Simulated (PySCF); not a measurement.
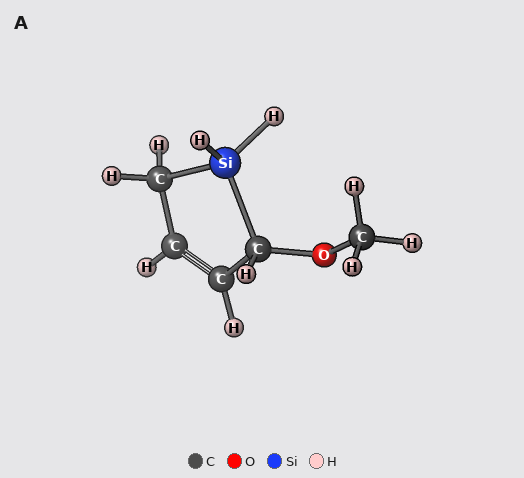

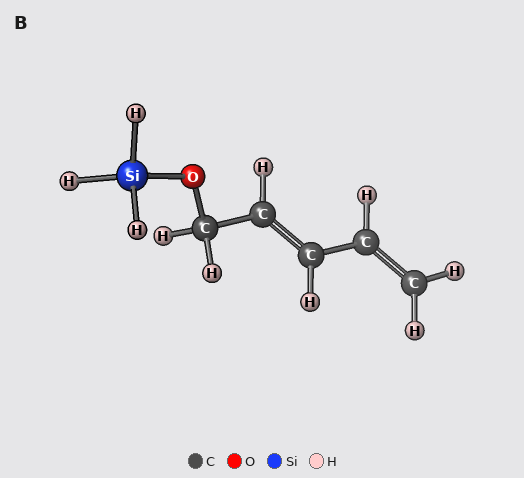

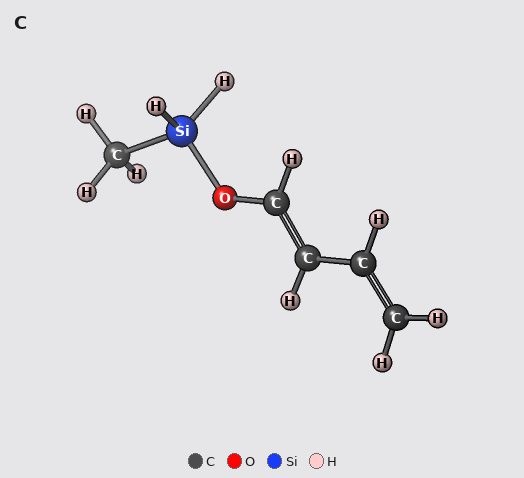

3 stationary structures of one formula. Geometries: PBE0-D3(BJ)/def2-SVP. Electronic energies: PBE0-D3(BJ)/def2-SVP (PySCF 2.14.0), without zero-point energy. No frequency run is at hand to confirm each as a minimum. Each is one conformer, not always the lowest.

Are they conformers, stereoisomers or constitutional isomers?

They are constitutional isomers of C5H10OSi: A `CO[C@@H]1C=CC[SiH2]1`, B `C=C/C=C/CO[SiH3]`, C `C=C/C=C/O[SiH2]C`.

Which is lowest in energy, and by how much?

C is lowest; B lies 16.0 kcal/mol above it, A lies 20.5 kcal/mol above it.

Cost: 3 timed runs behind this (PBE0-D3(BJ)/def2-SVP geometry optimisation; inputs of 17 atoms) took 56 to 73 s of wall time each, on one thread of Arm Neoverse V2. The hosts were shared, so the times are rough.
